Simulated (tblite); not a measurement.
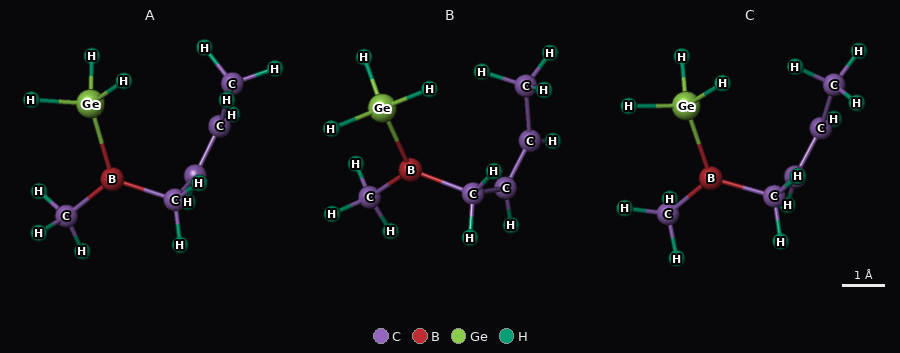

3 geometries from one relaxation of C5H13BGe, in shuffled order. Style: ball-and-stick. Shown at a tilt.

Computed with GFN2-xTB geometry optimisation, gas phase (tblite 0.8.0). 

Question: Order the frames from highest to lowest energy.

Answer: B, C, A. They are steps 0, 138, 253, at +32.4 kJ/mol, +2.94 kJ/mol relative to the last. The largest move after the best rigid fit is that of an H atom, 1.07 Å. Largest moves by element: H 1.07 Å, C 0.58 Å, Ge 0.52 Å, B 0.23 Å. Some distances before and after: Ge–H 1.556 → 1.500 Å, B–C 1.607 → 1.573 Å, C–H 1.122 → 1.089 Å, C–C 1.510 → 1.491 Å. Bond angles that change, for instance: C–C–B 110.5° → 99.2°, B–Ge–H 109.5° → 117.7°, H–Ge–H 109.8° → 102.7°. Among other motions, groups turn about C–C by about 45°, B–C by about 30°, B–Ge by about 30°. Over 253 geometry steps the energy falls by 32.4 kJ/mol. The run took 3.1 s on 1 thread of Intel(R) Xeon(R) Processor @ 2.70GHz (shared host).
